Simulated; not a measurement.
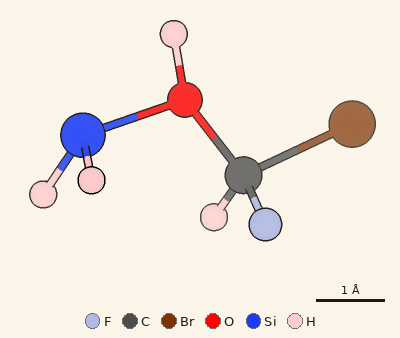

This is the input geometry for a relaxation of CH$_{4}$BrFOSi. The picture is a ball-and-stick view, seen from a free direction.

The run was meant to prepare an end point of a later path (hydrogen shift) calculation, from a guessed geometry; whether the relaxed structure still is that end point isn't judged here.

Level of theory: RKS r2SCAN-D4/def2-SVP.

Input
```yaml
crystal:
  periodic: [false, false, false]
  atoms:
    - { symbol: F, position_ang: [-1.4156, 0.7549, 0.893] }
    - { symbol: C, position_ang: [-0.3651, 0.069, 1.1891] }
    - { symbol: Br, position_ang: [0.2001, 0.5457, 2.9676] }
    - { symbol: O, position_ang: [0.7339, 0.3936, 0.2656] }
    - { symbol: Si, position_ang: [0.4234, -0.1054, -1.3143] }
    - { symbol: H, position_ang: [-0.6128, -0.9793, 1.2162] }
    - { symbol: H, position_ang: [-0.6088, 0.7262, -1.9244] }
    - { symbol: H, position_ang: [0.0417, -1.5038, -1.2977] }
    - { symbol: H, position_ang: [1.64602, 0.74513, 0.1089] }
basis:
  gaussian: { orbitals: def2-SVP }
hamiltonian:
  xc: r2scan
  dispersion: d4
relax:
  f_tol: 0.02
  max_steps: 50
```

Command:
```bash
dft run input.yaml --threads 2 --pin off --max-ram 3072MiB --backend cpu --events-out ev --progress --plain --runs-dir out
```

**Where does the relaxation end?**

The largest moves after the best rigid fit, 0.60 Å, are those of H7 and H9. By element the largest moves are H 0.60 Å, F 0.58 Å, Si 0.48 Å, Br 0.43 Å, C 0.14 Å, O 0.10 Å. Near-neighbour distances that change, for instance: O4–Si5 1.686 → 2.100 Å, Si5–H8 1.450 → 1.532 Å, C2–O4 1.472 → 1.391 Å, Si5–H7 1.459 → 1.532 Å. Among the angles between lasting bonds that change: C2–O4–H9 150.0° → 111.6°, O4–Si5–H7 110.7° → 87.5°, O4–Si5–H8 108.9° → 86.0°. After 13 accepted moves (15 points after the start) the energy has fallen by 2.213 eV. Largest force component: 5.5 eV/Å at the start, 0.02 eV/Å at the end. The line search rejected the trial steps at points 10, 14 of the run, counted from 0. Cost: 95 s on 2 threads of Arm Neoverse V1 (shared host), peak memory 0.2 GiB.

Step by step:

| step | E − E(0), eV | largest force component, eV/Å | note |
| --- | --- | --- | --- |
| 0 | 0.0000 | 5.5385 |  |
| 1 | -1.1796 | 3.3114 |  |
| 2 | -1.6958 | 1.5289 |  |
| 3 | -2.0016 | 1.0181 |  |
| 4 | -2.1091 | 1.0429 |  |
| 5 | -2.1413 | 0.6695 |  |
| 6 | -2.1770 | 0.4960 |  |
| 7 | -2.1986 | 0.2240 |  |
| 8 | -2.2030 | 0.0521 |  |
| 9 | -2.2068 | 0.0515 |  |
| 10 | -2.2054 | 0.4071 | rejected |
| 11 | -2.2109 | 0.0539 |  |
| 12 | -2.2120 | 0.0838 |  |
| 13 | -2.2125 | 0.0490 |  |
| 14 | -2.2123 | 0.1450 | rejected |
| 15 | -2.2128 | 0.0200 |  |

Final geometry:

```xyz
9

F    -1.1342    1.2524    1.0032
C    -0.3255    0.1964    1.1412
Br    0.3116    0.1340    2.9969
O     0.7606    0.2967    0.2782
Si    0.5903   -0.2041   -1.7544
H    -0.8431   -0.7430    0.9041
H    -0.8710    0.2504   -1.6757
H     0.2469   -1.6153   -1.2671
H     1.3073    1.0785    0.4775
```

The end point in the same view:

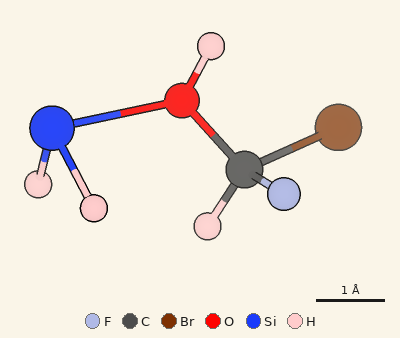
